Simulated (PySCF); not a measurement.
**H3In···C2H3N···C2H3N (In(NCMe)2H3): density, localisation and related maps**

```xyz
16

In    0.0176    0.0048    0.0063
N     0.0032   -0.0013    2.6378
C    -0.0011   -0.0076    3.7916
C    -0.0076   -0.0145    5.2418
H    -1.0413   -0.0652    5.6131
H     0.4639    0.9016    5.6248
H     0.5483   -0.8855    5.6168
N     0.0262    0.0034   -2.6283
C     0.0068    0.0011   -3.7819
C    -0.0203   -0.0005   -5.2320
H    -1.0573    0.0769   -5.5885
H     0.4201   -0.9314   -5.6164
H     0.5541    0.8525   -5.6204
H     1.7592    0.0353    0.0171
H    -0.8801    1.4982    0.0011
H    -0.8321   -1.5163   -0.0008
```

Geometry: PBE0-D3(BJ)/def2-SVP; core potentials replace the inner electrons of In.

Level of theory: CAM-B3LYP/def2-SVPD, SCF density, gas phase, scalar-relativistic core potentials on the heavy atoms (PySCF 2.14.0).

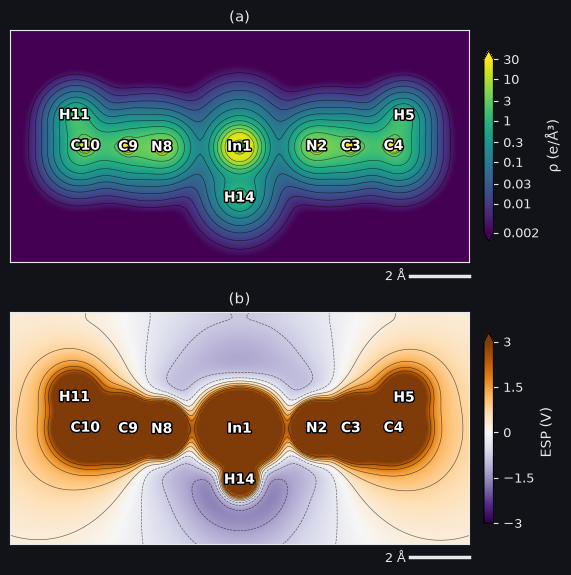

Figure 1. (a) electron density; (b) electrostatic potential on the plane of atoms C9, C10 and H11.

What does the map show?

- Atoms in the plane: In, N, C and H.
- In1···N2 (2.63 Å): the density falls to about 0.17 e/Å³ on the way.
- C–N (1.15 Å): ρ is about 3.5 e/Å³ halfway.
- C–C (1.45 Å): ρ is about 1.8 e/Å³ halfway.
- C–H (1.10 Å): ρ at the midpoint is about 1.9 e/Å³.
- In–H (1.74 Å): the density is about 1.1 e/Å³ at the midpoint.
- Outside the dense part of the complex the potential is most negative (−1.6 V) near H14.

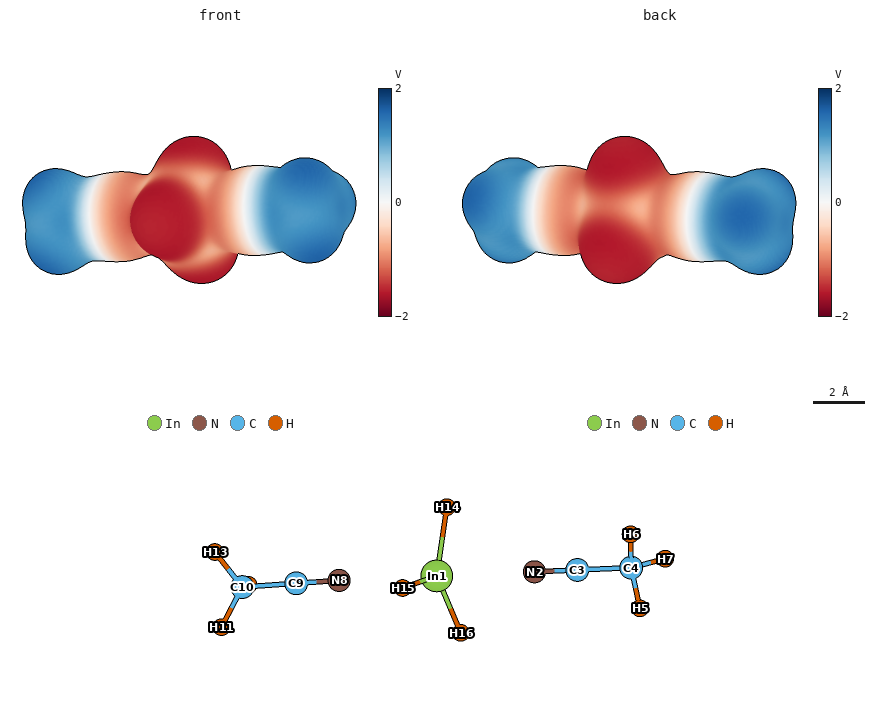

Figure 2. The molecular electrostatic potential painted on the density surface at 0.002 e/bohr³, seen from the front and from behind; red is negative and blue positive. The bare structure is drawn below in the same view.

Describe the electrostatic potential map.

The most negative region (about −1.6 V, or −37 kcal/mol for a unit charge) lies over H14, H15 and H16, the most positive (about +1.6 V, or +37 kcal/mol for a unit charge) over the H atoms.

What dipole moment does the calculation give?

Its dipole moment is 0.09 D.

Time and hardware: the TDDFT CAM-B3LYP/def2-SVPD run behind this (16 atoms in its input) took 5.4 min on one thread of AMD EPYC, with a peak memory of 1.3 GiB. The host was shared with other jobs, which can slow a run.
